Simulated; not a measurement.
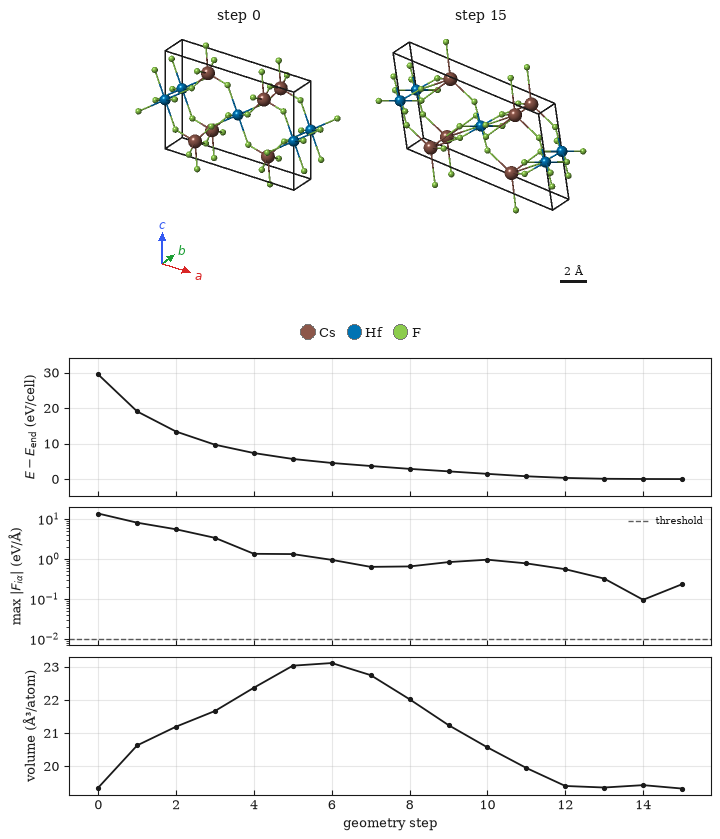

First and last geometry of a relaxation of crystalline Cs2HfF6 (built on the V2CdO6-12 type type), with the history of the run. Style: ball-and-stick. Shown: the conventional cell (2 times the calculation's cell), slightly off an axis. Lengths and directions refer to the drawn axes.

The calculation used DFT, PBEsol, plane waves, PAW. Settings: plane-wave cutoff 420 eV; k-point mesh 6 × 6 × 4; occupations fermi dirac; smearing width 0.03 eV; no spin polarisation; cell and atoms relaxed; force threshold 0.01 eV/Å; at most 120 steps.

Question: Did the run converge, and what did it change?

Answer: The run was cut off at its time limit before the relaxation converged, so the last structure is only a point on the way. The largest moves relative to the cell, 1.26 Å, are those of F atoms. By element the largest moves are F 1.26 Å, Cs 0.69 Å. Hf stays in place. Cell: a 11.092 → 12.857 Å (+15.9 %), b 4.046 → 3.889 Å (−3.9 %), c 7.969 → 7.803 Å (−2.1 %), β 103.1° → 116.9°. Volume −0.1 %. Some distances before and after: F–Hf 3.697 → 2.070 Å, Cs–F 4.157 → 2.896 Å, Cs–F 1.903 → 3.121 Å, Cs–F 1.848 → 2.621 Å. New bonds form: Cs–F (4.16 → 2.90 Å), F–Hf (3.70 → 2.07 Å). Among the angles between lasting bonds that change: Cs–F–Cs 145.2° → 92.6°, F–Cs–F 145.2° → 92.6°, F–Cs–F 73.1° → 96.1°. The space group stays C2/m (No. 12). Over 15 geometry steps the energy falls by 29.486 eV per cell of the calculation. Largest force component: 14 eV/Å at the start, 0.23 eV/Å at the end. The pressure goes from 40.06 to −0.82 GPa. The run took 5.7 min on 4 threads of Intel(R) Xeon(R) Processor @ 2.50GHz (Skylake/Cascade Lake) (shared host), peak memory 0.82 GiB.

```csv
step,"E − E(0), meV/atom","largest force component, eV/Å","pressure, GPa","volume, Å³/atom"
0,0.00,13.6364,40.06,19.350
1,-1157.47,8.0606,20.13,20.629
2,-1787.86,5.5067,12.20,21.195
3,-2199.74,3.3672,8.95,21.669
4,-2461.15,1.3450,7.68,22.373
5,-2646.32,1.3244,3.05,23.039
6,-2771.27,0.9497,-0.40,23.119
7,-2866.48,0.6349,-1.78,22.753
8,-2956.26,0.6510,-1.93,22.023
9,-3034.48,0.8350,-2.11,21.241
10,-3112.60,0.9591,-2.10,20.568
11,-3188.42,0.7761,-1.37,19.945
12,-3239.91,0.5544,0.74,19.402
13,-3266.37,0.3234,0.89,19.355
14,-3273.57,0.0956,-0.24,19.427
15,-3276.25,0.2342,-0.82,19.324
```
